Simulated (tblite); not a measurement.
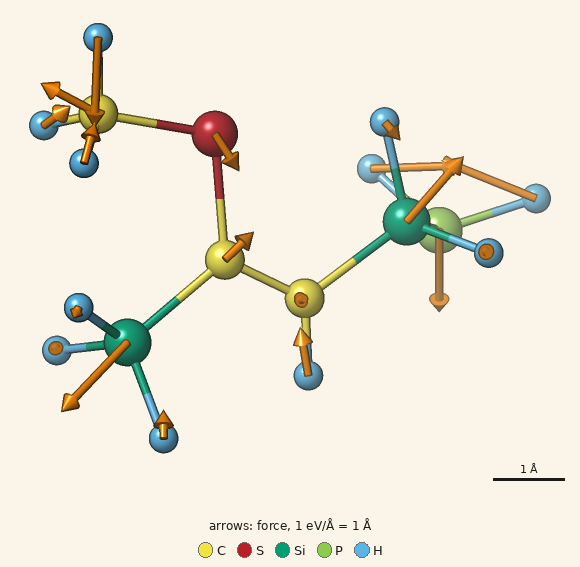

Starting geometry of C$_{3}$H$_{11}$PSSi$_{2}$ with the computed forces as orange arrows. Style: ball-and-stick. Shown at a tilt.

Method: GFN2-xTB geometry optimisation, gas phase (tblite 0.8.0). 

Is this structure relaxed? If not, where do the atoms go?

Answer. It isn't relaxed: the largest force vector, on a Si atom, is 1.55 eV/Å. The final displacements have little in common with the starting forces (cosine between the two patterns 0.15). The largest move after the best rigid fit is that of an H atom, 1.57 Å. Largest moves by element: H 1.57 Å, P 1.05 Å, S 0.65 Å, Si 0.50 Å, C 0.48 Å. Near-neighbour distances that change, for instance: H–P 1.447 → 1.381 Å, C–Si 1.842 → 1.896 Å, C–H 1.132 → 1.086 Å, C–S 1.796 → 1.765 Å. Bond angles that change, for instance: H–P–H 112.6° → 92.4°, Si–P–H 106.7° → 94.7°, Si–P–H 106.0° → 95.5°. Among other motions, groups turn about C–Si by about 60°, C–S by about 30°. The energy falls by 0.887 eV in 244 geometry steps. The run took 2.4 s on 1 thread of Intel(R) Xeon(R) Platinum 8488C (shared host).
